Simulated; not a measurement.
# Single-point calculation, with input and output: Ru

System: Ru (R-3m, 2 atoms in the cell).
Method: DFT, r2SCAN, all-electron LAPW, scalar-relativistic.

The structure was built on a prototype by a generator; it need not be a known phase. It belongs to a series of runs on one base structure; here: shortest bond scaled by 0.58, LAPW.

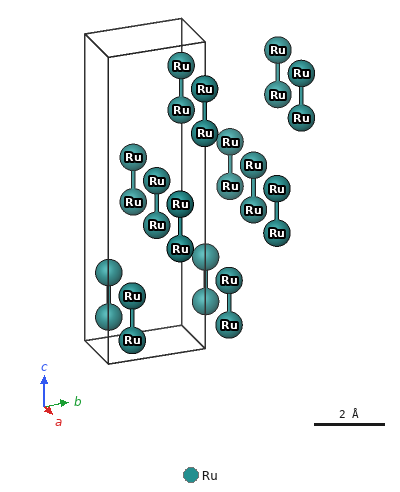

Fig. 1: The structure (ball-and-stick view of the cell 3 times as large as that of the calculation, set on its symmetry axes, repeated 2 × 2 × 1, seen slightly off an axis).

## Input
```yaml
crystal:
  lattice:
    - [0.0, 2.5818259214, 2.5818259214]
    - [2.5818259214, 0.0, 2.5818259214]
    - [2.5818259214, 2.5818259214, 0.0]
  atoms:
    - { symbol: Ru, position: [-0.2825, -0.0725, -0.0725] }
    - { symbol: Ru, position: [0.2825, 0.0725, 0.0725] }
kpoints:
  mp_grid: { grid: [10, 10, 10] }
scf:
  occupations: { method: fermi_dirac, width: 0.05 }
hamiltonian:
  xc: r2scan
  pseudopotentials: { kind: all_electron, lapw: { basis_error: 0.001 } }
output:
  forces: true
  stress: true
  eigenvalues: true
  populations: true
```

Run on 1 thread of Arm Neoverse V2, 24 GiB of memory available, shared host.

Launched with:
```bash
dft run input.yaml --threads 1 --pin off --max-ram 2048MiB --backend cpu --events-out ev --progress --plain --runs-dir out
```

## Output
```
Ru: projections on atomic orbitals take those of the free atom 1s2 2s2 2p6 3s2 3p6 3d10 4s2 4p6 4d7 5s1, of charge +0.00 (hamiltonian.pseudopotentials.projection_atoms)
LAPW: plane waves up to 18.613 Å⁻¹, error target 1.0e-3 eV per atom; small_component_spin mean_spin; Ru in spheres of 0.648 Å, 34 of its electrons in bands, Dirac shells [] (how accurate: hamiltonian.pseudopotentials.lapw.basis_error, Limitations)
Engine: dft, aarch64-unknown-linux-gnu
Pseudopotentials: kind: all_electron
Pseudopotential: Ru, LAPW, valence charge 34, lapw/all_electron/scalar/gaussian/Ru, Koelling and Harmon's equation, gaussian nucleus
Functional definition: r2SCAN
  parameter k0 = 0.174
  parameter k1 = 0.065
  parameter a1 = 4.9479
  exchange = r2scan_x(k0 = k0, k1 = k1, a1 = a1)
  correlation = r2scan_c
name one with --spill-dir DIR, on a local disk that has 371.8 MiB free on top of a fifth of its size, which is kept free (a 1 TiB disk: 205.17 GiB free)
with nothing else changed it takes a maximum of at least 2.23 GiB, with nothing to spare, and 2.45 GiB leaves up to a tenth: --max-ram 2.45GiB where that set the maximum, else more of the term that did, and with no share typed, where 2.45 GiB is over 0.88 of the host's memory or its container's limit, a share of 0.88 or more that holds the maximum too (--max-ram-frac F), where one does; The budget is ten elevenths of this run's memory maximum, which was set by `override`, `--max-ram`. Only more of that lifts it, as far as the next of its terms, where there is one: `probe`, the memory found free on the host or within its container's limit (plus what this process already holds); `hard-limit-fraction`, `--max-ram-frac`'s share of the host's memory or its container's limit, at most the whole. Or run on fewer --threads (every phase holds memory for each worker), or reduce the deck (k-points, bands, cutoff, basis.xc_grid; a resume cannot: its deck is fixed); --dry-run prints the memory plan (there is none under scf.eigensolver.kind: dense, nor of a phonons: deck that is refused for the q-mesh of its integrals; under relax.cell it leaves out what runs after the relaxation; the manual's page Python interface lists what else it leaves out, under The engine at run.memory_plan())
```

## Outcome

```tsv
quantity	value
outcome	refused by the program
space group (tolerance 0.01 Å)	R-3m (166)
```

## Diagnosis

The program refused the input: “memory limit exceeded: the `scf loop` phase needs 2.22 GiB against the run's memory maximum of 2.00 GiB; largest carriers: full-potential basis 1.10 GiB, wavefunctions 0.30 GiB, unmodelled-tail allowance 0.28 GiB, full-potential band sums 0.15 GiB, density mixer 0.14 GiB …”

Cost: the run behind this (2 atoms in its input) lasted 0.66 s of wall time on one thread of Arm Neoverse V2. The machine was shared, so the time is rough. The program was a development build.
